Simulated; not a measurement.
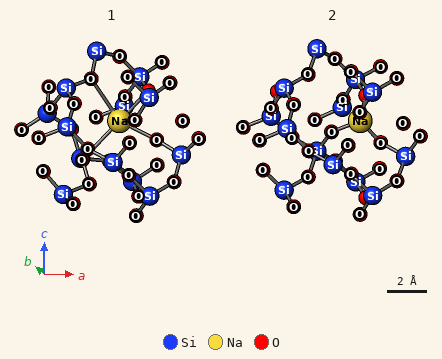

Two geometries of a defect cell of composition Si22Na2O48, drawn at one scale. One is the start of a relaxation, the other its converged end. Style: ball-and-stick. Shown: the atoms within 5.0 Å of the atom that moves most (axes of the cell of the calculation, reduced to other axes (origin shifted)), slightly off an axis. Lengths and directions refer to the drawn axes.

Theory: DFT, PBEsol, PAW, plane waves. (plane-wave cutoff 420 eV; k-point mesh 1 × 1 × 1; mesh shifted by (0.25, 0.25, 0.25); collinear spin; atoms relaxed in a fixed cell; force threshold 0.03 eV/Å; at most 80 steps)

Q: Which of the two is the end point?

A: Structure 1 is the relaxed one. The energy falls by 17.246 eV per cell of the calculation in 47 geometry steps. The largest force component goes from 9.5 to 0.024 eV/Å. An O atom moves most: 2.11 Å along [−3 −1 −2]. Largest moves by element: O 2.11 Å, Si 1.27 Å, Na 1.14 Å. The cell stays as it was. Near-neighbour distances that change, for instance: O–O 2.666 → 1.418 Å, Na–O 1.655 → 2.839 Å, Na–O 3.672 → 2.704 Å, O–Si 1.689 → 2.610 Å. New bonds form, among them: Na–O (3.67 → 2.70 Å), O–O (2.67 → 1.42 Å). Bonds break, among them: O–Si (1.69 → 2.61 Å). Bond angles that change, for instance: O–Na–O 108.7° → 161.2°, O–Na–O 113.9° → 63.6°, Si–O–Na 140.8° → 92.5°. The program noted that the starting moments weren't kept. The run may lie on a higher electronic state than the lowest, so the end point isn't shown to be the ground-state structure. The run took 52 s on 1 × NVIDIA GB200 with 8 threads of Arm Neoverse-V2, peak memory 2.1 GiB.
